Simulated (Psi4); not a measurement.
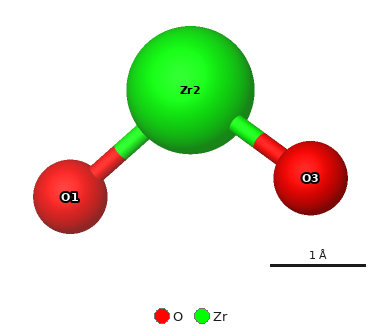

*The structure (ball-and-stick view, seen at a tilt; atoms are numbered from 1 in the order of the input). Sticks mark near contacts.*

Bond lengths as drawn: O–Zr 1.76 Å.

## ZrO2: single-point calculation

System: ZrO2.
Method: TPSS/def2-SVP, RKS, core potentials def2 (Psi4 1.11).

The geometry comes from this level: PBE0-D4/def2-TZVP.

## Input (o2zr.in)
```
memory 1.6 GB

molecule {
  O      0.654500     1.252500     0.388400
  Zr     0.348500    -0.481700     0.351800
  O     -1.003000    -0.770800    -0.740100
  symmetry c1
}

set puream true
set scf_type pk
set dft_radial_points 99
set dft_spherical_points 590
set d_convergence 1e-08
set e_convergence 1e-08

e = energy('tpss/def2-SVP')
```

Run on 1 thread of AMD EPYC (Zen 3), 192 GiB of memory available, shared host.

Command:
```bash
psi4 -i o2zr.in -o o2zr.out -n 1
```

## What the program printed
```
Psi4 1.11 release

   => Loading Basis Set <=

    Name: DEF2-SVP
    Role: ORBITAL
    Keyword: BASIS

    !!!  WARNING: ECP capability is in beta. Please check occupations closely.  !!!

         ---------------------------------------------------------
                                   SCF
                              RKS Reference
                        1 Threads,   1525 MiB Core
         ---------------------------------------------------------

  ==> Geometry <==

    Molecular point group: c1
    Full point group: Cs

    Geometry (in Angstrom), charge = 0, multiplicity = 1:

       Center              X                  Y                   Z               Mass
    ------------   -----------------  -----------------  -----------------  -----------------
         O            0.452409087832     1.551807527452     0.000000000000    15.994914619570
         ZR           0.194059341371    -0.190512939197    -0.000000000000    89.904697700000
         O           -1.543183676930    -0.480966662475     0.000000000000    15.994914619570

  Running in c1 symmetry.

  Rotational constants: A =      0.66539  B =      0.25976  C =      0.18683 [cm^-1]
  Rotational constants: A =  19948.01286  B =   7787.53871  C =   5600.96748 [MHz]
  Nuclear repulsion =   69.572827701783453

  Charge       = 0
  Multiplicity = 1
  Electrons    = 28
  Nalpha       = 14
  Nbeta        = 14

  ==> Algorithm <==

  SCF Algorithm Type is PK.
  DIIS enabled.
  MOM disabled.
  Fractional occupation disabled.
  Guess Type is SAD.
  Energy threshold   = 1.00e-08
  Density threshold  = 1.00e-08
  Integral threshold = 1.00e-12

  ==> Primary Basis <==

  Basis Set: DEF2-SVP
    Blend: DEF2-SVP
    Number of shells: 23
    Number of basis functions: 59
    Number of Cartesian functions: 66
    Spherical Harmonics?: true
    Max angular momentum: 3

  Core potential: DEF2-SVP
    Number of shells: 4
    Number of ECP primitives: 14
    Number of ECP core electrons: 28
    Max angular momentum: 3

  ==> DFT Potential <==

   => LibXC <=

    Version 7.1.2

   => Composite Functional: TPSS <=

    TPSS Meta-GGA XC Functional

    Deriv               =              1
    GGA                 =           TRUE
    Meta                =           TRUE

    Exchange Hybrid     =          FALSE
    MP2 Hybrid          =          FALSE

   => Exchange Functionals <=

    1.0000   XC_MGGA_X_TPSS

   => Correlation Functionals <=

    1.0000   XC_MGGA_C_TPSS

   => LibXC Density Thresholds  <==

    XC_MGGA_C_TPSS:  1.00E-15
    XC_MGGA_X_TPSS:  1.00E-15

   => Molecular Quadrature <=

    Radial Scheme          =       TREUTLER
    Pruning Scheme         =           NONE
    Nuclear Scheme         =       TREUTLER

    Blocking Scheme        =         OCTREE
    BS radius alpha        =              1
    Pruning alpha          =              1
    Radial Points          =             99
    Spherical Points       =            590
    Total Points           =         169611
    Total Blocks           =           1354
    Max Points             =            256
    Max Functions          =             58
    Weights Tolerance      =       1.00E-15

  ==> Integral Setup <==

  Using in-core PK algorithm.
   Calculation information:
      Number of atoms:                   3
      Number of AO shells:              23
      Number of primitives:             43
      Number of atomic orbitals:        66
      Number of basis functions:        59

      Integral cutoff                 1.00e-12
      Number of threads:                 1

  Performing in-core PK
  Using 3134670 doubles for integral storage.
  We computed 36866 shell quartets total.
  Whereas there are 38226 unique shell quartets.

  ==> DiskJK: Disk-Based J/K Matrices <==

    J tasked:                  Yes
    K tasked:                   No
    wK tasked:                  No
    Memory [MiB]:              521
    Schwarz Cutoff:          1E-12

  Cached 100.0% of DFT collocation blocks in 0.609 [GiB].

  Minimum eigenvalue in the overlap matrix is 1.7717855097E-02.
  Reciprocal condition number of the overlap matrix is 4.7703747645E-03.
    Using symmetric orthogonalization.

  ==> Pre-Iterations <==

  SCF Guess: Superposition of Atomic Densities via on-the-fly atomic UHF (no occupation information).

   -------------------------
    Irrep   Nso     Nmo
   -------------------------
     A         59      59
   -------------------------
    Total      59      59
   -------------------------

  ==> Iterations <==

                        Total Energy        Delta E     RMS |[F,P]|

   @RKS iter SAD:  -196.55670558839836   -1.96557e+02   0.00000e+00
   @RKS iter   1:  -196.56323620987192   -6.53062e-03   2.43455e-02 ADIIS/DIIS
   @RKS iter   2:  -180.93707263112356    1.56262e+01   7.43105e-02 ADIIS/DIIS
   @RKS iter   3:  -195.65755633990216   -1.47205e+01   3.14059e-02 ADIIS/DIIS
   @RKS iter   4:  -197.43678550715663   -1.77923e+00   2.24220e-03 ADIIS/DIIS
   @RKS iter   5:  -197.43526722195534    1.51829e-03   2.57247e-03 ADIIS/DIIS
   @RKS iter   6:  -197.43410892973458    1.15829e-03   2.74343e-03 ADIIS/DIIS
   @RKS iter   7:  -197.44441698622347   -1.03081e-02   7.71546e-04 ADIIS/DIIS
   @RKS iter   8:  -197.44521343528629   -7.96449e-04   2.13154e-04 ADIIS/DIIS
   @RKS iter   9:  -197.44527481058512   -6.13753e-05   3.83042e-05 DIIS
   @RKS iter  10:  -197.44527689159202   -2.08101e-06   5.67451e-06 DIIS
   @RKS iter  11:  -197.44527694184998   -5.02580e-08   1.27609e-06 DIIS
   @RKS iter  12:  -197.44527694472617   -2.87619e-09   9.97459e-08 DIIS
   @RKS iter  13:  -197.44527694474240   -1.62288e-11   8.90953e-09 DIIS
  Energy and wave function converged.

  ==> Post-Iterations <==

   Electrons on quadrature grid:
      Ntotal   =   27.9999940503 ; deviation = -5.950e-06

    Orbital Energies [Eh]
    ---------------------

    Doubly Occupied:

       1A    -18.826146     2A    -18.826121     3A     -1.996809
       4A     -1.184550     5A     -1.177864     6A     -1.169322
       7A     -0.738063     8A     -0.723817     9A     -0.269033
      10A     -0.258256    11A     -0.256966    12A     -0.240538
      13A     -0.222092    14A     -0.189882

    Virtual:

      15A     -0.119680    16A     -0.071642    17A     -0.063440
      18A     -0.001874    19A      0.007515    20A      0.017543
      21A      0.047251    22A      0.056922    23A      0.086070
      24A      0.130753    25A      0.201917    26A      0.202772
      27A      0.212393    28A      0.228157    29A      0.259653
      30A      0.264567    31A      0.379679    32A      0.462314
      33A      0.853045    34A      0.867524    35A      0.875748
      36A      0.890412    37A      0.907711    38A      0.920023
      39A      0.943199    40A      1.052436    41A      1.099601
      42A      1.106021    43A      1.144338    44A      1.183244
      45A      1.202782    46A      1.364183    47A      1.386660
      48A      1.512956    49A      2.642597    50A      2.654941
      51A      2.657658    52A      2.682709    53A      2.798662
      54A      2.826156    55A      2.852554    56A      2.919186
      57A      2.947555    58A      3.126618    59A     33.396037

    Final Occupation by Irrep:
              A
    DOCC [    14 ]
    NA   [    14 ]
    NB   [    14 ]

  @RKS Final Energy:  -197.44527694474240

   => Energetics <=

    Nuclear Repulsion Energy =             69.5728277017834529
    One-Electron Energy =                -426.0084474938698236
    Two-Electron Energy =                 182.1816887181383322
    DFT Exchange-Correlation Energy =     -23.1913458707943718
    Empirical Dispersion Energy =           0.0000000000000000
    VV10 Nonlocal Energy =                  0.0000000000000000
    Total Energy =                       -197.4452769447424032

Computation Completed

Properties will be evaluated at   0.000000,   0.000000,   0.000000 [a0]

Properties computed using the SCF density matrix

 Multipole Moments:

 ------------------------------------------------------------------------------------
     Multipole            Electronic (a.u.)      Nuclear  (a.u.)        Total (a.u.)
 ------------------------------------------------------------------------------------

 L = 1.  Multiply by 2.5417464519 to convert [e a0] to [Debye]
 Dipole X            :         14.1575111          -12.0894938            2.0680173
 Dipole Y            :        -13.8988093           11.8685603           -2.0302489
 Dipole Z            :          0.0000003            0.0000000            0.0000003
 Magnitude           :                                                    2.8980349

 ------------------------------------------------------------------------------------

	total time  =         24 seconds =       0.40 minutes

    Psi4 run time: 0:00:24.30
```

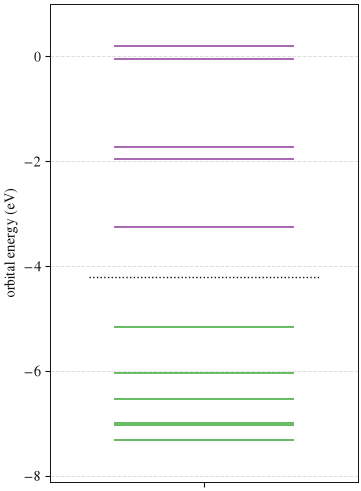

*Orbital energies near the frontier; the dotted line parts filled from empty levels, and levels within 0.02 eV of each other stand side by side.*

Highest filled −5.17 eV, lowest empty −3.26 eV, 1.91 eV apart.

## Results in brief

- outcome: converged
- total energy: −197.445277 hartree
- basis functions: 59
- HOMO: −5.17 eV
- LUMO: −3.26 eV
- dipole moment: 7.37 D
- wall time: 27 s
- peak memory: 0.86 GiB
